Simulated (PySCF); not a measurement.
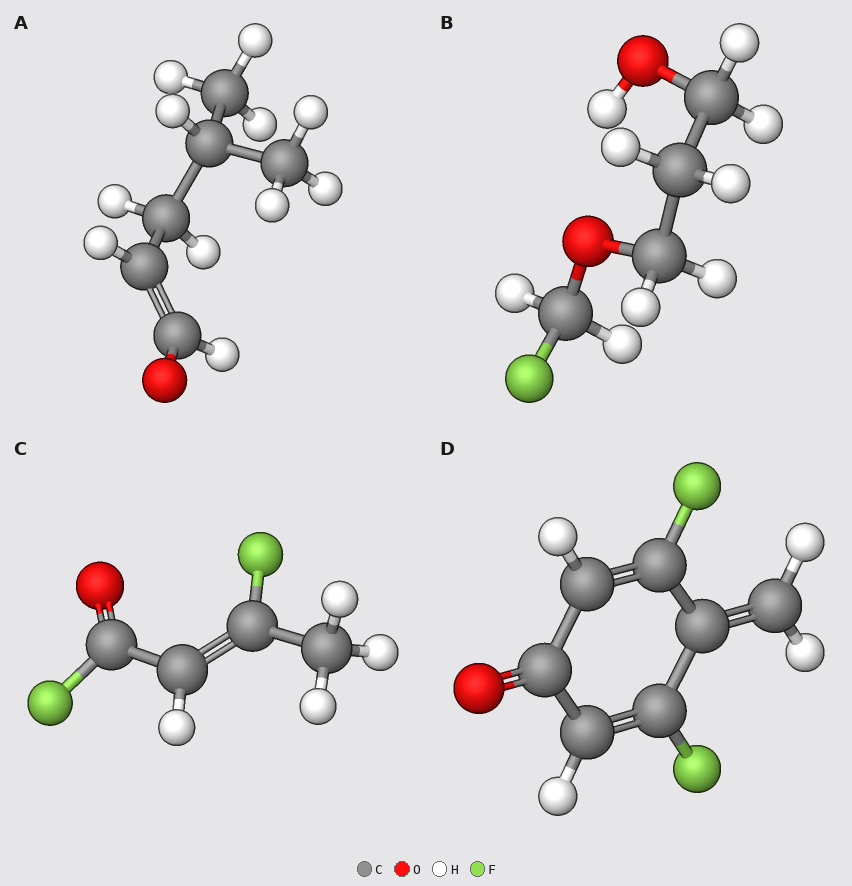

The picture comes from a calculation with PySCF.

```xyz
16
charge 0, multiplicity 1
O    -2.1572    0.7195   -0.4518
C    -1.8999   -0.5131    0.1674
C    -0.6636   -1.2184   -0.3979
C     0.6350   -0.5775    0.0785
O     0.7028    0.7664   -0.4049
C     1.8098    1.4540   -0.0064
F     2.9537    0.9405   -0.5743
H    -1.3167    1.1895   -0.5293
H    -2.7897   -1.1252   -0.0037
H    -1.7775   -0.3790    1.2547
H    -0.6622   -2.2624   -0.0841
H    -0.7041   -1.1784   -1.4873
H     0.6768   -0.5629    1.1779
H     1.4965   -1.1425   -0.2969
H     1.7132    2.4862   -0.3595
H     1.9756    1.4122    1.0842
```

Which picture belongs to the input above?

B. The file holds C4H9FO2, `OCCCOCF`.

Cost: 4 timed runs behind this (inputs of 11 to 18 atoms) took 27 to 57 s of wall time each, on one thread of various Arm Neoverse and Intel Xeon processors. The hosts were shared with other jobs, which can slow a run.
